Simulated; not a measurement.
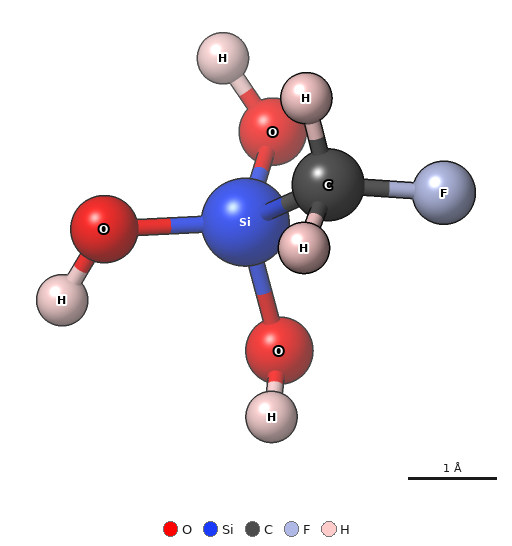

Figure 1. The structure as given in the input (ball-and-stick view, seen at a tilt).

## Run report: CH5FO3Si, geometry relaxation

- system: CH5FO3Si
- method: RKS PBE-D4/STO-3G

It belongs to a series of runs on one base structure; here: end point B relaxed.

### The input
```yaml
crystal:
  periodic: [false, false, false]
  atoms:
    - { symbol: O, position_ang: [-1.3821, -1.1198, -0.3897] }
    - { symbol: Si, position_ang: [-0.2529, -0.1358, 0.2783] }
    - { symbol: O, position_ang: [0.5551, -1.1174, 1.3034] }
    - { symbol: O, position_ang: [-0.9663, 0.97, 1.24] }
    - { symbol: C, position_ang: [0.8589, 0.6819, -1.0005] }
    - { symbol: F, position_ang: [1.5453, -0.2504, -1.6733] }
    - { symbol: H, position_ang: [-2.1868, -0.5873, -0.6999] }
    - { symbol: H, position_ang: [1.30969, -0.70382, 1.77748] }
    - { symbol: H, position_ang: [-0.9286, 0.7941, 2.2335] }
    - { symbol: H, position_ang: [0.2813, 1.2736, -1.6814] }
    - { symbol: H, position_ang: [1.5787, 1.3461, -0.4838] }
basis:
  gaussian: { orbitals: STO-3G }
hamiltonian:
  xc: pbe
  dispersion: d4
relax:
  f_tol: 0.015
  max_steps: 40
```

Run on 1 thread of Intel Xeon (Granite Rapids), 128 GiB of memory available, shared host.

Launched with:
```bash
dft run input.yaml --threads 1 --pin off --max-ram 2048MiB --backend cpu --events-out ev --progress --plain --runs-dir out
```

### The program's output
```
The last accepted step is kept in [file] (removed where the run ends without a failure and the disk answers)
Engine: dft, x86_64-unknown-linux-gnu
Functional definition: PBE
  parameter kappa = 0.804
  parameter beta = 0.06672455060314922
  exchange = pbe_x(kappa = kappa, mu = beta*pi^2/3)
  correlation = pbe_c(beta = beta)
574 factors; integrals over basis functions are off by at most 9.3e-6 eV
mean field evaluation 1: about -17605.5485 eV, gradient 3.4e1 eV
mean field evaluation 2: about -17602.0006 eV, gradient 5.0e1 eV
mean field evaluation 4: about -17609.3010 eV, gradient 2.5e0 eV
mean field evaluation 8: about -17609.2397 eV, gradient 3.6e-2 eV
mean field -17609.23970601 eV, -647.1276232245 hartree, gradient 5.1e-5 eV, S^2 0.000000; 0 other end points of the search recorded, 0 dependent functions left out
the calculation of the forces begins
reference -17609.23972893 eV, -647.1276240669 hartree; 29, 29 occupied and 10, 10 virtual orbitals, 574 factors
relax step   1: F+E_penalty+E_count = -17609.46827951 eV  Δ(F+E_penalty+E_count) = +0.000e0 eV  max|allowed force component| = 3.490e0 eV/Å  Δτ_max = 0.0000 Å  (23 SCF iters, accepted)
these checks for a lower state are left out or cut short: starts, cluster_reference, orbital_swaps, neighbouring_geometries, increment
574 factors; integrals over basis functions are off by at most 1.0e-5 eV
mean field evaluation 16: about -17609.8450 eV, gradient 5.9e0 eV
mean field -17609.97305848 eV, -647.1545734305 hartree, gradient 1.4e-5 eV, S^2 0.000000; 0 other end points of the search recorded, 0 dependent functions left out
the calculation of the forces begins
reference -17609.97308135 eV, -647.1545742711 hartree; 29, 29 occupied and 10, 10 virtual orbitals, 574 factors
relax step   2: F+E_penalty+E_count = -17610.19896761 eV  Δ(F+E_penalty+E_count) = -7.307e-1 eV  max|allowed force component| = 2.106e0 eV/Å  Δτ_max = 0.1080 Å  (25 SCF iters, accepted)
these checks for a lower state are left out or cut short: starts, cluster_reference, orbital_swaps, neighbouring_geometries, increment
574 factors; integrals over basis functions are off by at most 1.3e-5 eV
mean field -17610.24765922 eV, -647.1646648218 hartree, gradient 1.3e-5 eV, S^2 0.000000; 0 other end points of the search recorded, 0 dependent functions left out
the calculation of the forces begins
reference -17610.24768153 eV, -647.1646656418 hartree; 29, 29 occupied and 10, 10 virtual orbitals, 574 factors
relax step   3: F+E_penalty+E_count = -17610.46996770 eV  Δ(F+E_penalty+E_count) = -2.710e-1 eV  max|allowed force component| = 1.633e0 eV/Å  Δτ_max = 0.1948 Å  (33 SCF iters, accepted)
these checks for a lower state are left out or cut short: starts, cluster_reference, orbital_swaps, neighbouring_geometries, increment
574 factors; integrals over basis functions are off by at most 2.4e-5 eV
mean field evaluation 32: about -17610.3750 eV, gradient 8.0e-1 eV
mean field -17610.28958350 eV, -647.1662055108 hartree, gradient 2.6e-5 eV, S^2 0.000000; 0 other end points of the search recorded, 0 dependent functions left out
the calculation of the forces begins
reference -17610.28960528 eV, -647.1662063111 hartree; 29, 29 occupied and 10, 10 virtual orbitals, 574 factors
relax step   4: F+E_penalty+E_count = -17610.51272800 eV  Δ(F+E_penalty+E_count) = -4.276e-2 eV  max|allowed force component| = 7.211e-1 eV/Å  Δτ_max = 0.2000 Å  (32 SCF iters, accepted)
these checks for a lower state are left out or cut short: starts, cluster_reference, orbital_swaps, neighbouring_geometries, increment
575 factors; integrals over basis functions are off by at most 2.0e-5 eV
mean field -17610.31093066 eV, -647.1669900042 hartree, gradient 2.5e-5 eV, S^2 0.000000; 0 other end points of the search recorded, 0 dependent functions left out
the calculation of the forces begins
reference -17610.31095297 eV, -647.1669908242 hartree; 29, 29 occupied and 10, 10 virtual orbitals, 575 factors
relax step   5: F+E_penalty+E_count = -17610.53380769 eV  Δ(F+E_penalty+E_count) = -2.108e-2 eV  max|allowed force component| = 6.217e-1 eV/Å  Δτ_max = 0.1734 Å  (31 SCF iters, accepted)
these checks for a lower state are left out or cut short: starts, cluster_reference, orbital_swaps, neighbouring_geometries, increment
574 factors; integrals over basis functions are off by at most 1.6e-5 eV
mean field -17610.35440127 eV, -647.1685875196 hartree, gradient 2.7e-5 eV, S^2 0.000000; 0 other end points of the search recorded, 0 dependent functions left out
the calculation of the forces begins
reference -17610.35442350 eV, -647.1685883366 hartree; 29, 29 occupied and 10, 10 virtual orbitals, 574 factors
relax step   6: F+E_penalty+E_count = -17610.57657391 eV  Δ(F+E_penalty+E_count) = -4.277e-2 eV  max|allowed force component| = 1.119e-1 eV/Å  Δτ_max = 0.1423 Å  (32 SCF iters, accepted)
these checks for a lower state are left out or cut short: starts, cluster_reference, orbital_swaps, neighbouring_geometries, increment
574 factors; integrals over basis functions are off by at most 1.6e-5 eV
mean field -17610.35869724 eV, -647.1687453936 hartree, gradient 2.7e-5 eV, S^2 0.000000; 0 other end points of the search recorded, 0 dependent functions left out
the calculation of the forces begins
reference -17610.35871944 eV, -647.1687462094 hartree; 29, 29 occupied and 10, 10 virtual orbitals, 574 factors
relax step   7: F+E_penalty+E_count = -17610.58088689 eV  Δ(F+E_penalty+E_count) = -4.313e-3 eV  max|allowed force component| = 9.806e-2 eV/Å  Δτ_max = 0.0317 Å  (26 SCF iters, accepted)
these checks for a lower state are left out or cut short: starts, cluster_reference, orbital_swaps, neighbouring_geometries, increment
574 factors; integrals over basis functions are off by at most 1.5e-5 eV
mean field evaluation 64: about -17610.3590 eV, gradient 1.7e-1 eV
mean field -17610.35911345 eV, -647.1687606893 hartree, gradient 2.7e-5 eV, S^2 0.000000; 0 other end points of the search recorded, 0 dependent functions left out
the calculation of the forces begins
reference -17610.35913565 eV, -647.1687615048 hartree; 29, 29 occupied and 10, 10 virtual orbitals, 574 factors
relax step   8: F+E_penalty+E_count = -17610.58123318 eV  Δ(F+E_penalty+E_count) = -3.463e-4 eV  max|allowed force component| = 6.786e-2 eV/Å  Δτ_max = 0.0221 Å  (25 SCF iters, accepted)
these checks for a lower state are left out or cut short: starts, cluster_reference, orbital_swaps, neighbouring_geometries, increment
574 factors; integrals over basis functions are off by at most 1.6e-5 eV
mean field -17610.35936146 eV, -647.1687698033 hartree, gradient 2.7e-5 eV, S^2 0.000000; 0 other end points of the search recorded, 0 dependent functions left out
the calculation of the forces begins
reference -17610.35938363 eV, -647.1687706181 hartree; 29, 29 occupied and 10, 10 virtual orbitals, 574 factors
relax step   9: F+E_penalty+E_count = -17610.58154299 eV  Δ(F+E_penalty+E_count) = -3.098e-4 eV  max|allowed force component| = 9.641e-3 eV/Å  Δτ_max = 0.0133 Å  (26 SCF iters, accepted)
```

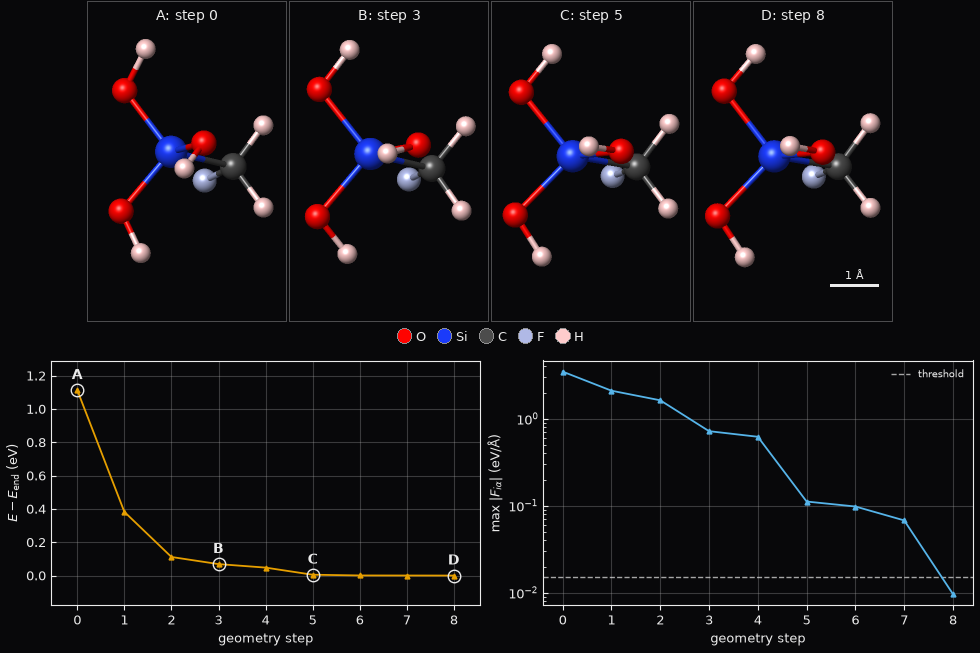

Figure 2. Frames of the relaxation (ball-and-stick view, seen at a tilt) above the curves, on which the letters mark them (the first geometry is step 0 here and step 1 in the log).

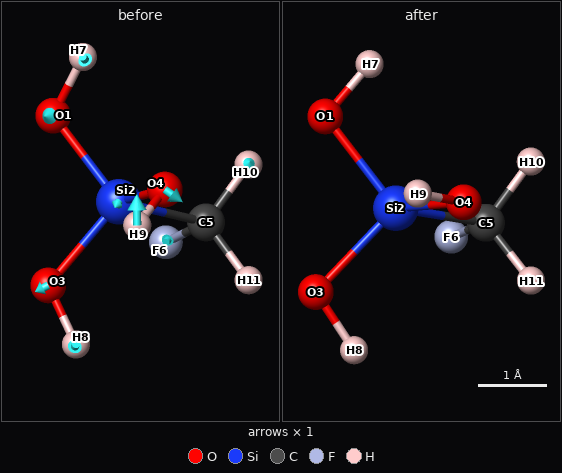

Figure 3. Before (left) and after (right) the relaxation, at one scale (ball-and-stick view, seen at a tilt). The teal arrows give the displacements, at true length. H9 moves most after the best rigid fit: 0.47 Å. Largest moves by element: H 0.47 Å, O 0.33 Å, F 0.17 Å, Si 0.14 Å, C 0.02 Å. Among the contacts that change: Si2–O4 1.630 → 1.729 Å, Si2–O3 1.633 → 1.724 Å, O1–Si2 1.640 → 1.724 Å, C5–F6 1.339 → 1.417 Å. Among the angles that change: Si2–O4–H9 116.5° → 102.8°, Si2–O3–H8 115.5° → 102.9°, O4–Si2–C5 111.4° → 100.7°. The energy falls by 1.113 eV in 8 geometry steps. The largest force component goes from 3.5 to 0.0096 eV/Å. (Atoms are counted from 1 in the order of the input.)

```
574 factors; integrals over basis functions are off by at most 1.6e-5 eV
mean field -17610.35936146 eV, -647.1687698033 hartree, gradient 2.7e-5 eV, S^2 0.000000; 1 other end points of the search recorded, 0 dependent functions left out
the calculation of the forces begins
reference -17610.35938363 eV, -647.1687706181 hartree; 29, 29 occupied and 10, 10 virtual orbitals, 574 factors
Total energy: -17610.58156516 eV, -647.1769356387 hartree
Atom 0 at    -1.515931    -1.167649    -0.133580 Å, force     0.000820     0.000285    -0.001519 eV/Å
Atom 1 at    -0.215777    -0.171188     0.403860 Å, force     0.001115     0.004958    -0.006108 eV/Å
Atom 2 at     0.602814    -1.309248     1.406981 Å, force     0.003504    -0.002042    -0.001993 eV/Å
Atom 3 at    -0.759234     1.219602     1.276210 Å, force    -0.003878     0.001800     0.003048 eV/Å
Atom 4 at     0.855470     0.670928    -0.985392 Å, force     0.001440     0.000053    -0.001339 eV/Å
Atom 5 at     1.545748    -0.224044    -1.840005 Å, force    -0.007297     0.003773     0.009641 eV/Å
Atom 6 at    -1.989202    -0.571437    -0.833225 Å, force     0.000988     0.000297     0.000629 eV/Å
Atom 7 at     1.468993    -0.807190     1.664888 Å, force    -0.000153    -0.001207     0.001254 eV/Å
Atom 8 at    -1.347549     0.808117     2.021416 Å, force     0.002512    -0.000369    -0.001414 eV/Å
Atom 9 at     0.180913     1.337453    -1.591663 Å, force     0.003729    -0.004973     0.000803 eV/Å
Atom 10 at     1.586044     1.365837    -0.485411 Å, force    -0.002781    -0.002574    -0.003000 eV/Å
Dipole moment:    -0.037381     0.299492     0.054054 e Å
```

### Trajectory as extended XYZ (Å, eV, eV/Å), 9 frames, from step=1 to step=9
```
11
Properties=species:S:1:pos:R:3:forces:R:3 step=1 energy=-17609.46828
O    -1.3821   -1.1198   -0.3897   -1.0128  -2.2383  -0.9071
Si   -0.2529   -0.1358    0.2783    0.6022   0.8299   0.6237
O     0.5551   -1.1174    1.3034   -0.4655  -3.4901   0.4088
O    -0.9663    0.9700    1.2400   -1.6804   3.2258   0.3579
C     0.8589    0.6819   -1.0005   -0.5074   1.3668   2.1413
F     1.5453   -0.2504   -1.6733    2.3787  -3.2150  -2.4690
H    -2.1868   -0.5873   -0.6999   -0.1370   0.5228  -0.0217
H     1.3097   -0.7038    1.7775    1.5028   1.2538   0.4772
H    -0.9286    0.7941    2.2335    0.3060  -0.7189   0.2129
H     0.2813    1.2736   -1.6814   -1.1635   1.5937  -1.1916
H     1.5787    1.3461   -0.4838    0.1768   0.8697   0.3676
11
Properties=species:S:1:pos:R:3:forces:R:3 step=2 energy=-17610.19897
O    -1.3989   -1.1536   -0.3688   -0.7091  -1.4702  -0.4819
Si   -0.2611   -0.1504    0.3269    0.7205   0.6193  -0.0449
O     0.5436   -1.1862    1.3505    0.3047  -1.8307   0.8885
O    -0.9887    1.0489    1.2261   -0.9007   2.1058  -0.0137
C     0.8701    0.6713   -0.9983   -0.0728   0.6517   0.4827
F     1.6038   -0.2700   -1.7317    0.4546  -0.4724  -0.4849
H    -2.1753   -0.5815   -0.7063    0.0055   0.3760   0.0322
H     1.3881   -0.7670    1.7384    0.1369   0.4762  -0.3045
H    -0.9884    0.8376    2.2208    0.1893  -0.6094   0.1830
H     0.2581    1.3116   -1.6774   -0.2101   0.1481  -0.2355
H     1.5611    1.3905   -0.4762    0.0811   0.0055  -0.0209
11
Properties=species:S:1:pos:R:3:forces:R:3 step=3 energy=-17610.46997
O    -1.4377   -1.2215   -0.3123   -0.2553  -0.0709  -0.0152
Si   -0.2592   -0.1809    0.3805    0.1601   0.4485  -0.3454
O     0.5161   -1.2759    1.4500    1.6330   0.4210   0.4566
O    -0.9818    1.1882    1.1603    0.0374  -0.0197   0.2651
C     0.8825    0.6785   -0.9640    0.1512  -0.0490  -0.4661
F     1.6517   -0.2257   -1.7713   -0.3998   0.4614   0.4249
H    -2.1505   -0.5741   -0.6965    0.1794  -0.0163   0.0769
H     1.4940   -0.8570    1.6019   -1.5616  -0.5553  -0.3187
H    -1.0926    0.8818    2.1480   -0.0444  -0.0533  -0.3019
H     0.2162    1.3169   -1.6325    0.2446  -0.3211   0.2640
H     1.5737    1.4209   -0.4600   -0.1447  -0.2455  -0.0400
11
Properties=species:S:1:pos:R:3:forces:R:3 step=4 energy=-17610.51273
O    -1.5063   -1.2130   -0.2287    0.0126   0.1709   0.0699
Si   -0.2626   -0.1670    0.3827   -0.6908  -0.4945   0.0509
O     0.6029   -1.2149    1.4372   -0.0038  -0.0345   0.0345
O    -0.8903    1.2222    1.2008   -0.0507   0.0569   0.1590
C     0.8715    0.6237   -0.9360    0.0826   0.7211  -0.2143
F     1.5891   -0.2454   -1.7897   -0.0375  -0.1017  -0.0002
H    -2.0982   -0.5909   -0.8178    0.3001  -0.0543   0.2373
H     1.5145   -0.7277    1.4507    0.1356  -0.1644   0.1797
H    -1.2224    0.8477    2.1118    0.0492  -0.0336  -0.2937
H     0.2268    1.3289   -1.5394    0.2233  -0.0518  -0.0167
H     1.5873    1.2877   -0.3675   -0.0207  -0.0142  -0.2065
11
Properties=species:S:1:pos:R:3:forces:R:3 step=5 energy=-17610.53381
O    -1.5234   -1.2037   -0.1472    0.0857  -0.0442   0.0663
Si   -0.2296   -0.1973    0.3910   -0.0210   0.6217   0.1909
O     0.5774   -1.2854    1.4646   -0.1311  -0.0292  -0.1894
O    -0.7675    1.2369    1.2000   -0.1637  -0.3309   0.1912
C     0.8459    0.7018   -0.9552    0.0279  -0.6118   0.0473
F     1.5324   -0.2355   -1.7658    0.2424   0.1344  -0.3134
H    -2.0143   -0.6091   -0.8349    0.0135   0.0564  -0.0117
H     1.5133   -0.8614    1.5611    0.0565   0.0605   0.0227
H    -1.2838    0.8500    2.0108   -0.0562   0.1306   0.0289
H     0.1900    1.3651   -1.5794   -0.0580   0.0211  -0.0448
H     1.5719    1.3896   -0.4409    0.0039  -0.0084   0.0119
11
Properties=species:S:1:pos:R:3:forces:R:3 step=6 energy=-17610.57657
O    -1.4902   -1.1924   -0.1325   -0.0625   0.0151  -0.0444
Si   -0.2110   -0.1678    0.3909   -0.0730  -0.1119   0.1111
O     0.5849   -1.3136    1.3976    0.0844   0.0074   0.0464
O    -0.7642    1.2250    1.2499   -0.0248   0.0493   0.0379
C     0.8615    0.6781   -0.9865    0.0753   0.0700  -0.0989
F     1.5421   -0.2101   -1.8575   -0.0283   0.0371   0.0416
H    -2.0126   -0.5948   -0.7923   -0.0581   0.0252  -0.0715
H     1.4463   -0.8190    1.6792    0.0666   0.0073   0.0292
H    -1.3350    0.8230    2.0139    0.0177  -0.0222  -0.0359
H     0.1910    1.3613   -1.5807    0.0271  -0.0354   0.0155
H     1.5994    1.3614   -0.4779   -0.0243  -0.0419  -0.0310
11
Properties=species:S:1:pos:R:3:forces:R:3 step=7 energy=-17610.58089
O    -1.5085   -1.1763   -0.1383   -0.0195  -0.0079  -0.0058
Si   -0.2132   -0.1743    0.3988    0.0221   0.0330  -0.0317
O     0.6039   -1.3101    1.4045    0.0188  -0.0147   0.0172
O    -0.7609    1.2190    1.2645   -0.0112  -0.0054   0.0126
C     0.8608    0.6720   -0.9891   -0.0729   0.0140   0.0981
F     1.5434   -0.2193   -1.8507    0.0148   0.0044  -0.0243
H    -2.0067   -0.5723   -0.8138    0.0222   0.0017   0.0056
H     1.4626   -0.8036    1.6793   -0.0159   0.0014  -0.0168
H    -1.3456    0.8085    2.0131    0.0010   0.0057   0.0001
H     0.1838    1.3475   -1.5833    0.0301  -0.0180  -0.0236
H     1.5927    1.3601   -0.4809    0.0106  -0.0140  -0.0314
11
Properties=species:S:1:pos:R:3:forces:R:3 step=8 energy=-17610.58123
O    -1.5132   -1.1727   -0.1337    0.0017   0.0084  -0.0045
Si   -0.2156   -0.1729    0.4039   -0.0027   0.0178   0.0039
O     0.6037   -1.3089    1.4088    0.0036   0.0054  -0.0012
O    -0.7629    1.2203    1.2710    0.0006  -0.0157  -0.0004
C     0.8558    0.6709   -0.9837    0.0132   0.0285  -0.0304
F     1.5371   -0.2188   -1.8487    0.0232  -0.0679  -0.0195
H    -1.9907   -0.5744   -0.8288   -0.0027  -0.0041  -0.0014
H     1.4681   -0.8046    1.6681    0.0012  -0.0028   0.0021
H    -1.3499    0.8100    2.0179   -0.0006   0.0000   0.0026
H     0.1852    1.3447   -1.5858   -0.0223   0.0167   0.0250
H     1.5948    1.3573   -0.4850   -0.0152   0.0137   0.0238
11
Properties=species:S:1:pos:R:3:forces:R:3 step=9 energy=-17610.58154
O    -1.5159   -1.1676   -0.1336    0.0008   0.0003  -0.0015
Si   -0.2158   -0.1712    0.4039    0.0011   0.0050  -0.0061
O     0.6028   -1.3092    1.4070    0.0035  -0.0020  -0.0020
O    -0.7592    1.2196    1.2762   -0.0039   0.0018   0.0030
C     0.8555    0.6709   -0.9854    0.0014   0.0001  -0.0013
F     1.5457   -0.2240   -1.8400   -0.0073   0.0038   0.0096
H    -1.9892   -0.5714   -0.8332    0.0010   0.0003   0.0006
H     1.4690   -0.8072    1.6649   -0.0002  -0.0012   0.0013
H    -1.3475    0.8081    2.0214    0.0025  -0.0004  -0.0014
H     0.1809    1.3375   -1.5917    0.0037  -0.0050   0.0008
H     1.5860    1.3658   -0.4854   -0.0028  -0.0026  -0.0030
```

### Results in brief

| quantity | value |
| --- | --- |
| outcome | converged |
| total energy | −17610.5816 eV |
| mean-field energy | −17610.3594 eV |
| largest force (length of the vector) at the end | 0.013 eV/Å |
| wall time | 18 s |
| peak memory | 0.17 GiB |
